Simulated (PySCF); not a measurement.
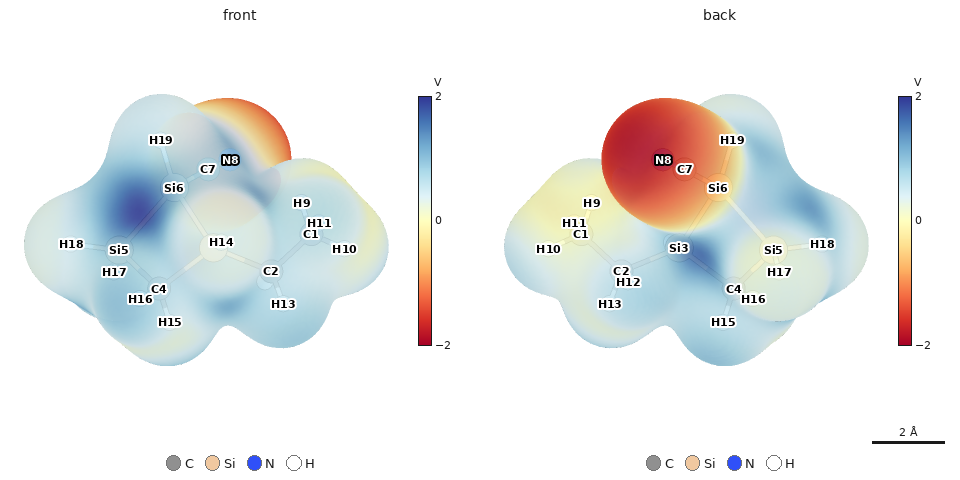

C4H11NSi3. The electrostatic potential painted on the density surface at 0.002 e/bohr³, seen from the front and from behind; the colour scale runs from red (negative) to blue (positive).

Geometry: GFN2-xTB.

Method: PBE0/pcSseg-1, SCF density, gas phase, non-relativistic (PySCF 2.14.0).

```yaml
atoms:
  - { symbol: C, position_ang: [2.4709, 0.9985, -0.5494] }
  - { symbol: C, position_ang: [1.6605, -0.2880, -0.6448] }
  - { symbol: Si, position_ang: [0.4236, -0.4673, 0.7931] }
  - { symbol: C, position_ang: [-0.8764, -1.8649, 0.4672] }
  - { symbol: Si, position_ang: [-2.5525, -0.9253, 0.2561] }
  - { symbol: Si, position_ang: [-1.3790, 1.0471, 0.7533] }
  - { symbol: C, position_ang: [-1.2710, 2.2728, -0.6482] }
  - { symbol: N, position_ang: [-1.1730, 2.9948, -1.5353] }
  - { symbol: H, position_ang: [1.8166, 1.8667, -0.6011] }
  - { symbol: H, position_ang: [3.1893, 1.0678, -1.3644] }
  - { symbol: H, position_ang: [3.0191, 1.0400, 0.3897] }
  - { symbol: H, position_ang: [1.1206, -0.2961, -1.5935] }
  - { symbol: H, position_ang: [2.3419, -1.1409, -0.6680] }
  - { symbol: H, position_ang: [1.1874, -0.6911, 2.0341] }
  - { symbol: H, position_ang: [-0.6311, -2.4733, -0.4022] }
  - { symbol: H, position_ang: [-0.9190, -2.5635, 1.3017] }
  - { symbol: H, position_ang: [-3.1270, -1.1205, -1.0783] }
  - { symbol: H, position_ang: [-3.5577, -1.3876, 1.2207] }
  - { symbol: H, position_ang: [-1.7528, 1.9400, 1.8619] }
```

> Which sites attract a positive test charge, and which a negative one?

A positive charge is drawn to the negative regions and a negative charge to the positive ones. The most negative region (about −1.9 V, or −44 kcal/mol for a unit charge) lies over N8, the most positive (about +1.8 V, or +42 kcal/mol for a unit charge) over Si3, Si5 and Si6. N8 is a likely acceptor of a hydrogen bond.

> How polar is the molecule by this calculation?

Its dipole moment is 4.08 D.

The PBE0/pcSseg-1 NMR shielding run behind this (19 atoms in its input) took 2.7 min on one thread of Intel Xeon at 2.5 GHz, with a peak memory of 0.94 GiB. The host was shared with other jobs.
